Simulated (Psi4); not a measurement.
**SnCl2F2 (charge +1): energy and gradient calculation**

- system: SnCl2F2, charge +1, multiplicity 2
- method: PBE/def2-SVP, UKS, core potentials def2 (Psi4 1.11)

The geometry is that of the parent species in another charge or spin state. The geometry comes from this level: PBE0-D4/def2-TZVP.

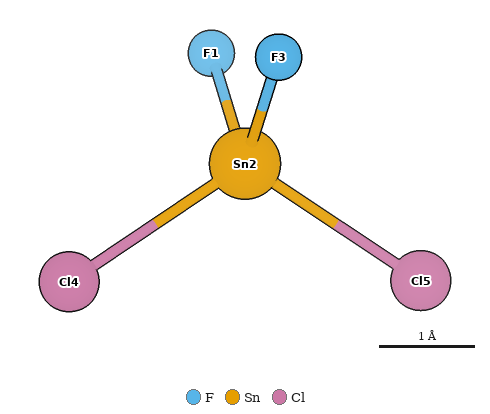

*The structure as given in the input (ball-and-stick view, seen at a tilt; atoms are numbered from 1 in the order of the input). Sticks mark near contacts.*

Bond lengths as drawn: Cl–Sn 2.27 Å and F–Sn 1.89 Å.

**The input (job.json)**
```
{
  "schema_name": "qcschema_input",
  "schema_version": 1,
  "molecule": {
    "schema_name": "qcschema_molecule",
    "schema_version": 2,
    "symbols": ["F", "Sn", "F", "Cl", "Cl"],
    "geometry": [-0.25700275, -0.60187777, 3.53662244, 0.05971535, -0.06916398, 0.02570028, 2.85159672, -2.04128216, -0.98851574, -3.4727497, -1.49855282, -1.94641791, 0.91273772, 4.07179288, -0.70562373],
    "molecular_charge": 1,
    "molecular_multiplicity": 2,
    "fix_symmetry": "c1",
    "fix_com": true,
    "fix_orientation": true
  },
  "driver": "gradient",
  "model": {
    "method": "pbe",
    "basis": "def2-SVP"
  },
  "keywords": {
    "reference": "uks",
    "puream": true,
    "e_convergence": 1e-09,
    "d_convergence": 1e-08,
    "scf_type": "pk",
    "dft_radial_points": 99,
    "dft_spherical_points": 590,
    "maxiter": 100
  }
}
```

Run on 1 thread of Intel Xeon (Granite Rapids), 32 GiB of memory available, shared host.

Command:
```bash
psi4 --qcschema job.json -n 1 --memory 2200MB
```

**The program's output**
```
Psi4 1.11 release

gradient() will perform analytic gradient computation.

   => Loading Basis Set <=

    Name: DEF2-SVP
    Role: ORBITAL
    Keyword: BASIS

    !!!  WARNING: ECP capability is in beta. Please check occupations closely.  !!!

         ---------------------------------------------------------
                                   SCF
                              UKS Reference
                        1 Threads,   2098 MiB Core
         ---------------------------------------------------------

  ==> Geometry <==

    Molecular point group: c1
    Full point group: C1

    Geometry (in Bohr), charge = 1, multiplicity = 2:

       Center              X                  Y                   Z               Mass
    ------------   -----------------  -----------------  -----------------  -----------------
         F           -0.257002750000    -0.601877770000     3.536622440000    18.998403162730
         SN           0.059715350000    -0.069163980000     0.025700280000   119.902201630000
         F            2.851596720000    -2.041282160000    -0.988515740000    18.998403162730
         CL          -3.472749700000    -1.498552820000    -1.946417910000    34.968852682000
         CL           0.912737720000     4.071792880000    -0.705623730000    34.968852682000

  Running in c1 symmetry.

  Rotational constants: A =      0.07063  B =      0.04967  C =      0.04146 [cm^-1]
  Rotational constants: A =   2117.35798  B =   1489.15291  C =   1243.00054 [MHz]
  Nuclear repulsion =  435.160609086283159

  Charge       = 1
  Multiplicity = 2
  Electrons    = 73
  Nalpha       = 37
  Nbeta        = 36

  ==> Algorithm <==

  SCF Algorithm Type is PK.
  DIIS enabled.
  MOM disabled.
  Fractional occupation disabled.
  Guess Type is SAD.
  Energy threshold   = 1.00e-09
  Density threshold  = 1.00e-08
  Integral threshold = 1.00e-12

  ==> Primary Basis <==

  Basis Set: DEF2-SVP
    Blend: DEF2-SVP
    Number of shells: 38
    Number of basis functions: 90
    Number of Cartesian functions: 96
    Spherical Harmonics?: true
    Max angular momentum: 2

  Core potential: DEF2-SVP
    Number of shells: 4
    Number of ECP primitives: 18
    Number of ECP core electrons: 28
    Max angular momentum: 3

  ==> DFT Potential <==

   => LibXC <=

    Version 7.1.2

   => Composite Functional: PBE <=

    PBE GGA Exchange-Correlation Functional

    Deriv               =              1
    GGA                 =           TRUE
    Meta                =          FALSE

    Exchange Hybrid     =          FALSE
    MP2 Hybrid          =          FALSE

   => Exchange Functionals <=

    1.0000     XC_GGA_X_PBE

   => Correlation Functionals <=

    1.0000     XC_GGA_C_PBE

   => LibXC Density Thresholds  <==

    XC_GGA_C_PBE:  1.00E-12
    XC_GGA_X_PBE:  1.00E-15

   => Molecular Quadrature <=

    Radial Scheme          =       TREUTLER
    Pruning Scheme         =           NONE
    Nuclear Scheme         =       TREUTLER

    Blocking Scheme        =         OCTREE
    BS radius alpha        =              1
    Pruning alpha          =              1
    Radial Points          =             99
    Spherical Points       =            590
    Total Points           =         275596
    Total Blocks           =           2112
    Max Points             =            256
    Max Functions          =             83
    Weights Tolerance      =       1.00E-15

  ==> Integral Setup <==

  Using in-core PK algorithm.
   Calculation information:
      Number of atoms:                   5
      Number of AO shells:              38
      Number of primitives:             83
      Number of atomic orbitals:        96
      Number of basis functions:        90

      Integral cutoff                 1.00e-12
      Number of threads:                 1

  Performing in-core PK
  Using 16773120 doubles for integral storage.
  We computed 208082 shell quartets total.
  Whereas there are 274911 unique shell quartets.

  ==> DiskJK: Disk-Based J/K Matrices <==

    J tasked:                  Yes
    K tasked:                   No
    wK tasked:                  No
    Memory [MiB]:             1099
    Schwarz Cutoff:          1E-12

  Cached 100.0% of DFT collocation blocks in 0.463 [GiB].

  Minimum eigenvalue in the overlap matrix is 2.6999072861E-02.
  Reciprocal condition number of the overlap matrix is 7.9775865742E-03.
    Using symmetric orthogonalization.

  ==> Pre-Iterations <==

  SCF Guess: Superposition of Atomic Densities via on-the-fly atomic UHF (no occupation information).

   -------------------------
    Irrep   Nso     Nmo
   -------------------------
     A         90      90
   -------------------------
    Total      90      90
   -------------------------

  ==> Iterations <==

                        Total Energy        Delta E     RMS |[F,P]|

   @UKS iter SAD: -1332.15490918341629   -1.33215e+03   0.00000e+00
   @UKS iter   1: -1332.87783908806182   -7.22930e-01   7.36825e-03 ADIIS/DIIS
   @UKS iter   2: -1329.47362484429141    3.40421e+00   3.03433e-02 ADIIS/DIIS
   @UKS iter   3: -1332.60715551711064   -3.13353e+00   9.67380e-03 ADIIS/DIIS
   @UKS iter   4: -1332.55906335566146    4.80922e-02   1.11272e-02 ADIIS/DIIS
   @UKS iter   5: -1333.00660517658366   -4.47542e-01   3.40744e-03 ADIIS/DIIS
   @UKS iter   6: -1333.05462071640864   -4.80155e-02   1.64225e-03 ADIIS/DIIS
   @UKS iter   7: -1332.99184308399890    6.27776e-02   2.85347e-03 ADIIS/DIIS
   @UKS iter   8: -1333.01462757221589   -2.27845e-02   2.44713e-03 ADIIS/DIIS
   @UKS iter   9: -1333.05224409906418   -3.76165e-02   1.45007e-03 ADIIS/DIIS
[... 26 lines of further cycles ...]
   @UKS iter  36: -1333.06624465029472    4.36644e-07   9.40857e-06 DIIS
   @UKS iter  37: -1333.06624508841878   -4.38124e-07   9.01108e-07 DIIS
   @UKS iter  38: -1333.06624503363878    5.47800e-08   3.42689e-06 DIIS
   @UKS iter  39: -1333.06624509141739   -5.77786e-08   4.69523e-07 DIIS
   @UKS iter  40: -1333.06624509202197   -6.04587e-10   2.66269e-07 DIIS
   @UKS iter  41: -1333.06624509189055    1.31422e-10   3.56062e-07 DIIS
   @UKS iter  42: -1333.06624509249787   -6.07315e-10   7.22783e-08 DIIS
   @UKS iter  43: -1333.06624509251606   -1.81899e-11   3.87000e-08 DIIS
   @UKS iter  44: -1333.06624509251969   -3.63798e-12   2.24961e-08 DIIS
   @UKS iter  45: -1333.06624509252310   -3.41061e-12   4.78202e-09 DIIS
  Energy and wave function converged.

  ==> Post-Iterations <==

   Electrons on quadrature grid:
      Nalpha   =   37.0000088662 ; deviation = 8.866e-06
      Nbeta    =   36.0000083937 ; deviation = 8.394e-06
      Ntotal   =   73.0000172599 ; deviation = 1.726e-05

   @Spin Contamination Metric:   1.414016953E-03
   @S^2 Expected:                7.500000000E-01
   @S^2 Observed:                7.514140170E-01
   @S   Expected:                5.000000000E-01
   @S   Observed:                5.000000000E-01

    Orbital Energies [Eh]
    ---------------------

    Alpha Occupied:

       1A   -100.940498     2A   -100.940466     3A    -24.476652
       4A    -24.476630     5A     -9.475058     6A     -9.475033
       7A     -7.302919     8A     -7.302908     9A     -7.302097
      10A     -7.302094    11A     -7.292471    12A     -7.292459
      13A     -5.211446    14A     -3.595192    15A     -3.593036
      16A     -3.591415    17A     -1.310888    18A     -1.297858
      19A     -1.266072    20A     -1.256433    21A     -1.255878
      22A     -1.224877    23A     -1.193348    24A     -1.034820
      25A     -1.021778    26A     -0.730098    27A     -0.632021
      28A     -0.624144    29A     -0.614497    30A     -0.581315
      31A     -0.576870    32A     -0.566627    33A     -0.563691
      34A     -0.561018    35A     -0.559377    36A     -0.551955
      37A     -0.549182

    Alpha Virtual:

      38A     -0.373515    39A     -0.234308    40A     -0.227511
      41A     -0.212472    42A     -0.104678    43A     -0.043527
      44A      0.011637    45A      0.020883    46A      0.055713
      47A      0.075604    48A      0.157775    49A      0.190672
      50A      0.228927    51A      0.306384    52A      0.345900
      53A      0.407299    54A      0.418483    55A      0.419411
      56A      0.424001    57A      0.429159    58A      0.470402
      59A      0.483452    60A      0.485046    61A      0.541114
      62A      0.566903    63A      0.603557    64A      0.637282
      65A      0.649064    66A      0.709859    67A      0.890168
      68A      0.908492    69A      0.909418    70A      0.978777
      71A      0.987550    72A      1.002361    73A      1.080706
      74A      1.098590    75A      1.383912    76A      1.411018
      77A      2.735637    78A      2.753023    79A      2.754029
      80A      2.757707    81A      2.765832    82A      2.787395
      83A      2.790020    84A      2.825380    85A      2.879673
      86A      2.889799    87A     14.783575    88A     14.842285
      89A     14.850510    90A     51.489173

    Beta Occupied:

       1A   -100.938046     2A   -100.938015     3A    -24.474489
       4A    -24.474471     5A     -9.472764     6A     -9.472740
       7A     -7.300660     8A     -7.300650     9A     -7.296183
      10A     -7.296179    11A     -7.290977    12A     -7.290965
      13A     -5.211583    14A     -3.595366    15A     -3.593186
      16A     -3.591512    17A     -1.308893    18A     -1.295841
      19A     -1.266087    20A     -1.256662    21A     -1.256106
      22A     -1.222183    23A     -1.190598    24A     -1.020746
      25A     -1.006692    26A     -0.726780    27A     -0.625272
      28A     -0.618324    29A     -0.612250    30A     -0.558820
      31A     -0.557636    32A     -0.557472    33A     -0.554952
      34A     -0.554863    35A     -0.545399    36A     -0.544124

    Beta Virtual:

      37A     -0.543877    38A     -0.369816    39A     -0.233892
      40A     -0.224353    41A     -0.208719    42A     -0.102480
      43A     -0.040070    44A      0.012722    45A      0.021127
      46A      0.056575    47A      0.079802    48A      0.164255
      49A      0.193375    50A      0.231140    51A      0.315318
      52A      0.353409    53A      0.431390    54A      0.438856
      55A      0.440439    56A      0.446185    57A      0.448313
      58A      0.487102    59A      0.488582    60A      0.494549
      61A      0.549919    62A      0.576488    63A      0.622940
      64A      0.641992    65A      0.653616    66A      0.727781
      67A      0.898826    68A      0.910159    69A      0.914831
      70A      0.981213    71A      0.994059    72A      1.004090
      73A      1.083205    74A      1.106386    75A      1.386450
      76A      1.413760    77A      2.737187    78A      2.759557
      79A      2.760546    80A      2.765020    81A      2.770637
      82A      2.793906    83A      2.796488    84A      2.826938
      85A      2.883899    86A      2.891568    87A     14.783481
      88A     14.842046    89A     14.850259    90A     51.489041

    Final Occupation by Irrep:
              A
    DOCC [    36 ]
    SOCC [     1 ]
    NA   [    37 ]
    NB   [    36 ]

  @UKS Final Energy: -1333.06624509252310

   => Energetics <=

    Nuclear Repulsion Energy =            435.1606090862831593
    One-Electron Energy =               -2775.2378194590282874
    Two-Electron Energy =                1101.6516565700430874
    DFT Exchange-Correlation Energy =     -94.6406912898211630
    Empirical Dispersion Energy =           0.0000000000000000
    VV10 Nonlocal Energy =                  0.0000000000000000
    Total Energy =                      -1333.0662450925231042

  UHF NO Occupations:
  HONO-2 :   35  A 1.9998887
  HONO-1 :   36  A 1.9996914
  HONO-0 :   37  A 1.0000000
  LUNO+0 :   38  A 0.0003086
  LUNO+1 :   39  A 0.0001113
  LUNO+2 :   40  A 0.0001026
  LUNO+3 :   41  A 0.0000811

Computation Completed

Properties will be evaluated at   0.000000,   0.000000,   0.000000 [a0]

Properties computed using the SCF density matrix

 Multipole Moments:

 ------------------------------------------------------------------------------------
     Multipole            Electronic (a.u.)      Nuclear  (a.u.)        Total (a.u.)
 ------------------------------------------------------------------------------------

 L = 1.  Multiply by 2.5417464519 to convert [e a0] to [Debye]
 Dipole X            :         17.9325724          -18.8551202           -0.9225478
 Dipole Y            :        -17.5101776           18.4350341            0.9248565
 Dipole Z            :         20.6209258          -21.5863414           -0.9654156
 Magnitude           :                                                    1.6243402

 ------------------------------------------------------------------------------------

	total time  =         28 seconds =       0.47 minutes

         ------------------------------------------------------------
                                   SCF GRAD
         ------------------------------------------------------------

  ==> Geometry <==

    Molecular point group: c1
    Full point group: C1

    Geometry (in Bohr), charge = 1, multiplicity = 2:

       Center              X                  Y                   Z               Mass
    ------------   -----------------  -----------------  -----------------  -----------------
         F           -0.257002750000    -0.601877770000     3.536622440000    18.998403162730
         SN           0.059715350000    -0.069163980000     0.025700280000   119.902201630000
         F            2.851596720000    -2.041282160000    -0.988515740000    18.998403162730
         CL          -3.472749700000    -1.498552820000    -1.946417910000    34.968852682000
         CL           0.912737720000     4.071792880000    -0.705623730000    34.968852682000

  Nuclear repulsion =  435.160609086283159

  ==> Basis Set <==

  Basis Set: DEF2-SVP
    Blend: DEF2-SVP
    Number of shells: 38
    Number of basis functions: 90
    Number of Cartesian functions: 96
    Spherical Harmonics?: true
    Max angular momentum: 2

  Core potential: DEF2-SVP
    Number of shells: 4
    Number of ECP primitives: 18
    Number of ECP core electrons: 28
    Max angular momentum: 3

  ==> DirectJKGrad: Integral-Direct SCF Gradients <==

    Gradient:                    1
    J tasked:                  Yes
    K tasked:                   No
    wK tasked:                  No
    Integrals threads:           1
    Schwarz Cutoff:          1E-12

  ==> DFT Potential <==

   => LibXC <=

    Version 7.1.2

   => Composite Functional: PBE <=

    PBE GGA Exchange-Correlation Functional

    Deriv               =              1
    GGA                 =           TRUE
    Meta                =          FALSE

    Exchange Hybrid     =          FALSE
    MP2 Hybrid          =          FALSE

   => Exchange Functionals <=

    1.0000     XC_GGA_X_PBE

   => Correlation Functionals <=

    1.0000     XC_GGA_C_PBE

   => LibXC Density Thresholds  <==

    XC_GGA_C_PBE:  1.00E-12
    XC_GGA_X_PBE:  1.00E-15

   => Molecular Quadrature <=

    Radial Scheme          =       TREUTLER
    Pruning Scheme         =           NONE
    Nuclear Scheme         =       TREUTLER

    Blocking Scheme        =         OCTREE
    BS radius alpha        =              1
    Pruning alpha          =              1
    Radial Points          =             99
    Spherical Points       =            590
    Total Points           =         275596
    Total Blocks           =           2112
    Max Points             =            256
    Max Functions          =             83
    Weights Tolerance      =       1.00E-15

  -Total Gradient:
     Atom            X                  Y                   Z
    ------   -----------------  -----------------  -----------------
       1        0.004373723539     0.002037782047    -0.024603537595
       2       -0.010065796327     0.010187370615    -0.010105372817
       3       -0.019127126945     0.012907911327     0.009658728218
       4        0.029459461168     0.008937001002     0.017397572157
       5       -0.004501813028    -0.034209911962     0.007792048355

	total time  =          4 seconds =       0.07 minutes

    Psi4 run time: 0:00:32.41
```

**Key numbers**

- outcome: converged
- total energy: −1333.066245 hartree
- basis functions: 90
- largest force: 1.819 eV/Å
- ⟨S²⟩: 0.751
- wall time: 34 s
- peak memory: 0.81 GiB
